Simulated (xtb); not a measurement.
# PbSe (SMILES [Se][Pb]) at GFN1-xTB

What is the energy change on altering one bond length of PbSe at GFN1-xTB? 

Program for the calculation: xtb 6.7.1.

2 further runs of the same task are left out: 2 set aside as unsound or not needed.

## Step 1: Starting point

PbSe: 2 atoms, total charge 0, spin state singlet. SMILES: `[Se][Pb]`. Geometry: relaxed at PBE0-D4/def2-TZVP.

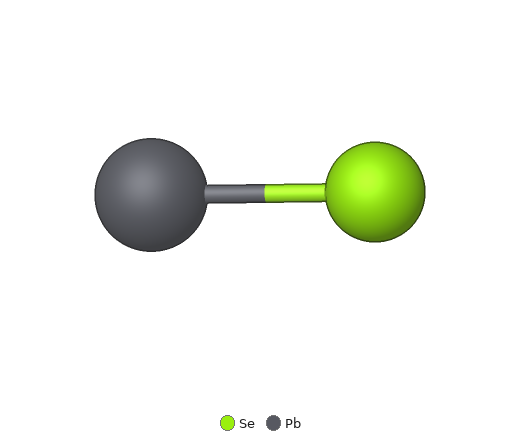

The structure, seen from a chosen angle (selenium green, lead dark grey).

## Step 2: Energy and forces at GFN1-xTB

Input file struc.xyz:

```xyz
2
start
Se     0.000000     0.000000    -0.004980
Pb     0.000000     0.000000     2.397170
```

On the command line:

```console
$ xtb struc.xyz --grad --json --gfn 1 | tee run.log
```

What it wrote:

```text
* xtb version 6.7.1
[...]
          :  # basis functions                  14          :
[...]
          :  # electrons                        10          :
[...]
          :  Hamiltonian                  GFN1-xTB          :
[...]
          :  net charge                          0          :
          :  unpaired electrons                  0          :
[...]
   *** convergence criteria satisfied after 13 iterations ***
[...]
         ::                     SUMMARY                     ::
         :::::::::::::::::::::::::::::::::::::::::::::::::::::
         :: total energy              -4.972184084545 Eh    ::
         :: gradient norm              0.016470965188 Eh/a0 ::
         :: HOMO-LUMO gap              3.063868533194 eV    ::
         ::.................................................::
         :: SCC energy                -4.982781735266 Eh    ::
         :: -> electrostatic           0.017419297576 Eh    ::
         :: repulsion energy           0.011058983838 Eh    ::
         :: dispersion energy         -0.000461333118 Eh    ::
         :: halogen bond corr.         0.000000000000 Eh    ::
         :: add. restraining           0.000000000000 Eh    ::
         :: total charge              -0.000000000000 e     ::
         :::::::::::::::::::::::::::::::::::::::::::::::::::::
[...]
         5        2.0000           -0.3214950              -8.7483 (HOMO)
         6                         -0.2088999              -5.6845 (LUMO)
[...]
     #   Z sym  total        # sym  WBO       # sym  WBO       # sym  WBO
 ---------------------------------------------------------------------------
     1  34 Se   2.359 --     2 Pb   2.359
     2  82 Pb   2.359 --     1 Se   2.359
 ---------------------------------------------------------------------------
[...]
          | TOTAL ENERGY               -4.972184084545 Eh   |
          | GRADIENT NORM               0.016470965188 Eh/α |
          | HOMO-LUMO GAP               3.063868533194 eV   |
           -------------------------------------------------
[...]
```

Standard error:

```text
normal termination of xtb
```

It took 0.043 s on 1 thread of AMD EPYC 7R43 (Zen 3), shared host.

## Step 3: The distorted shape, same level

Input file xcontrol:

```
$chrg 0
$spin 0
$end
```

Input file input.xyz:

```xyz
2

Se     0.00000000     0.00000000    -0.36533000
Pb     0.00000000     0.00000000     2.39717000
```

On the command line:

```console
$ xtb input.xyz --json --gfn 1 --grad -I xcontrol --parallel 1 > run.log
```

What it wrote:

```text
* xtb version 6.7.1
[...]
          :  # basis functions                  14          :
[...]
          :  # electrons                        10          :
[...]
          :  Hamiltonian                  GFN1-xTB          :
[...]
          :  net charge                          0          :
          :  unpaired electrons                  0          :
[...]
   *** convergence criteria satisfied after 16 iterations ***
[...]
         ::                     SUMMARY                     ::
         :::::::::::::::::::::::::::::::::::::::::::::::::::::
         :: total energy              -4.946486766073 Eh    ::
         :: gradient norm              0.094878402707 Eh/a0 ::
         :: HOMO-LUMO gap              1.803241988952 eV    ::
         ::.................................................::
         :: SCC energy                -4.946793188420 Eh    ::
         :: -> electrostatic           0.022076388177 Eh    ::
         :: repulsion energy           0.000767396107 Eh    ::
         :: dispersion energy         -0.000460973760 Eh    ::
         :: halogen bond corr.         0.000000000000 Eh    ::
         :: add. restraining           0.000000000000 Eh    ::
         :: total charge              -0.000000000000 e     ::
         :::::::::::::::::::::::::::::::::::::::::::::::::::::
[...]
         5        2.0000           -0.2983997              -8.1199 (HOMO)
         6                         -0.2321318              -6.3166 (LUMO)
[...]
     #   Z sym  total        # sym  WBO       # sym  WBO       # sym  WBO
 ---------------------------------------------------------------------------
     1  34 Se   2.304 --     2 Pb   2.304
     2  82 Pb   2.304 --     1 Se   2.304
 ---------------------------------------------------------------------------
[...]
          | TOTAL ENERGY               -4.946486766073 Eh   |
          | GRADIENT NORM               0.094878402707 Eh/α |
          | HOMO-LUMO GAP               1.803241988952 eV   |
           -------------------------------------------------
[...]
```

Standard error:

```text
normal termination of xtb
```

It took 0.044 s on 1 thread of AMD EPYC 7R43 (Zen 3), shared host.

## Step 4: Results

Level: GFN1-xTB.

| quantity | value |
| --- | --- |
| first shape: total energy | -4.97218 Eh |
| first shape: dipole moment | 4.90 D |
| first shape: HOMO energy | -8.75 eV |
| first shape: LUMO energy | -5.68 eV |
| first shape: HOMO–LUMO gap | 3.06 eV |
| first shape: dispersion energy | -1.21 kJ/mol |
| first shape: largest force on an atom | 0.599 eV/Å |
| distorted shape: total energy | -4.94649 Eh |
| distorted shape: dipole moment | 5.82 D |
| distorted shape: HOMO energy | -8.12 eV |
| distorted shape: LUMO energy | -6.32 eV |
| distorted shape: HOMO–LUMO gap | 1.80 eV |
| distorted shape: dispersion energy | -1.21 kJ/mol |
| distorted shape: largest force on an atom | 3.450 eV/Å |
| energy change with the Se1–Pb2 bond stretched from 2.402 to 2.763 Å | 0.699 eV |

What this shows: With the Se1–Pb2 bond stretched from 2.402 to 2.763 Å the energy rises by 0.70 eV (67.5 kJ/mol). The first shape isn't relaxed at this level, so the change isn't measured from a minimum. The largest force (first shape) is 0.60 eV/Å: the shape isn't a stationary point for this species at this level.
